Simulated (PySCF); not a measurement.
## Run report: SiH2S, frequency calculation

- system: SiH2S
- method: RKS PBE0-D4/def2-TZVP, density fitting (PySCF 2.14.0)

The geometry comes from this level: PBE0-D4/def2-TZVP.

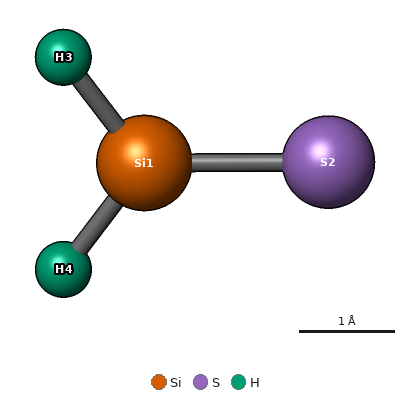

Fig. 1: The input geometry (ball-and-stick view, seen at a tilt; atoms are numbered from 1 in the order of the input).

Summary:

| quantity | value |
| --- | --- |
| outcome | converged |
| total energy | −18738.9082 eV |
| hardware | 4 threads of Arm Neoverse V1, 23 GiB of memory available, shared host |
| wall time | 20 s (CPU time 67 s) |
| peak memory | 1.2 GiB |

Input file:
```python
import json, numpy as np
from pyscf import gto, scf, dft, mp, cc
EV, BOHR = 27.211386245988, 0.529177210903
mol = gto.M(atom="""
Si -1.404256 -1.194156 0.100645
S -0.807354 -2.879464 -0.646865
H -2.144386 -0.144751 -0.645406
H -1.190529 -0.761849 1.505311
""", basis="def2-tzvp", charge=0, spin=0, max_memory=8670, verbose=0)
def mean_field(mol, dm=None):
    mf = dft.RKS(mol, xc="pbe0").density_fit()
    mf.conv_tol = 1e-9; mf.grids.level = 4
    mf.kernel(dm0=dm)
    if not mf.converged: mf = mf.newton().run(mf.mo_coeff, mf.mo_occ)
    assert mf.converged
    return mf
def d4(mol):
    from pyscf.dispersion.dftd4 import DFTD4Dispersion
    real = gto.M(atom=[(mol.atom_pure_symbol(i), mol.atom_coord(i)) for i in range(4)], unit='B', charge=mol.charge, spin=None, basis='def2-svp', verbose=0)
    r = DFTD4Dispersion(real, xc="pbe0", atm=True).get_dispersion(grad=True); return r["energy"], r["gradient"]
def energy_and_gradient(mol, dm=None):
    mf = mean_field(mol, dm); e, g = d4(mol)
    return mf, (mf.e_tot + e) * EV, (mf.nuc_grad_method().kernel()[:4] + g) * EV / BOHR
out = {}
from pyscf.hessian import thermo
mf = mean_field(mol); n = mol.natm; h = mf.Hessian().kernel(); x0 = mol.atom_coords()
for i in range(n):
    for a in range(3):
        g = []
        for s in (1, -1):
            x = x0.copy(); x[i, a] += s * 0.005; g.append(d4(mol.set_geom_(x, unit='B', inplace=False))[1])
        h[i, :, a, :] += (g[0] - g[1]) / 0.01
for i in range(n): h[i, i] -= h[i].sum(0)  # translational sum rule: the analytic Hessian lacks the grid's response
w = thermo.harmonic_analysis(mol, h, imaginary_freq=False)['freq_wavenumber']; r = w[w > 0] * 1.239842e-4; T = [298.15, 498.15, 698.15, 898.15]
print("Vibrations: " + " ".join(f"{a:.2f}" for a in w) + f" cm⁻¹, zero-point energy {r.sum() / 2:.6f} eV")
A = [r.sum() / 2 + 8.617333e-5 * t * np.log(1 - np.exp(-r / 8.617333e-5 / t)).sum() for t in T]
out.update(energy=(mf.e_tot + d4(mol)[0]) * EV, converged=True, hessian=(h.transpose(0, 2, 1, 3).reshape(3 * n, -1) * EV / BOHR**2).round(5).tolist(), temperatures=T, free_energy=A)
out['s2'] = mf.spin_square()[0]; out['nelec'] = mol.nelec
print(f"Total energy {out['energy']:.6f} eV, <S^2> {out['s2']:.4f}")
json.dump(out, open("out.json", "w"), default=float)
```

Launched with:
```bash
OMP_NUM_THREADS=4 python run.py
```

The program's output:
```
Vibrations: 618.59 641.44 738.75 1002.58 2221.17 2233.24 cm⁻¹, zero-point energy 0.462199 eV
Total energy -18738.908205 eV, <S^2> 0.0000
```

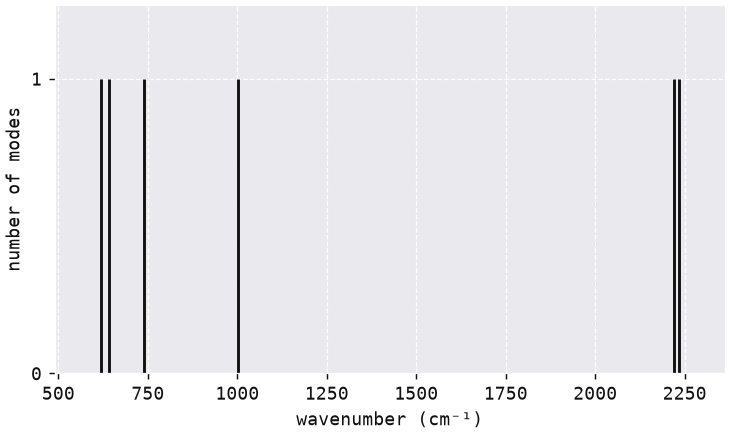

Fig. 2: Harmonic vibrational wavenumbers from the force constants; neighbouring modes closer than 7 cm⁻¹ are counted in one stick. 6 modes from 619 to 2233 cm⁻¹, none imaginary.
